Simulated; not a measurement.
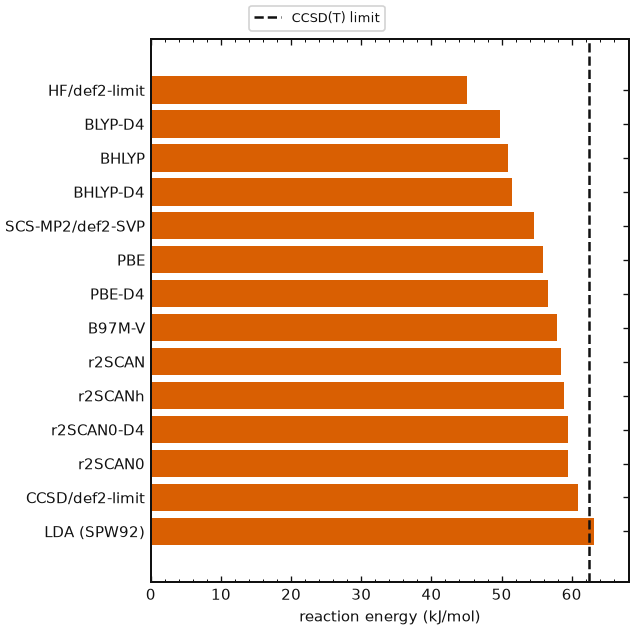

Electronic reaction energy of C₃H₈S (CC(C)S) + CH₅ClOSi (C[SiH](O)Cl) → C₂H₇ClOSi (CO[SiH](C)Cl) + C₂H₆S (CCS) (SMILES in brackets) at several levels (functionals in def2-TZVPP unless a basis is named), isolated molecules at PBE0-D4 triple-zeta geometries, minima by their frequencies, no zero-point or thermal terms. The line is frozen-core CCSD(T) at the basis limit (MP2 extrapolated from triple and quadruple zeta, plus CCSD(T) less MP2 in a smaller set). No dispersion term is added to BHLYP, PBE, r2SCAN, r2SCANh and r2SCAN0. The distance of SCS-MP2/def2-SVP to the limit includes basis error.

Which level comes closest to the line (CCSD(T) limit), and which misses most?

Closest LDA (SPW92) (63.1 kJ/mol), against 62.5 kJ/mol; farthest HF/def2-limit (45.0 kJ/mol).

What range do the values span, the line included?

From 45.0 kJ/mol (HF/def2-limit) to 63.1 kJ/mol (LDA (SPW92)).

Known limits of this run: one conformer of each flexible molecule.
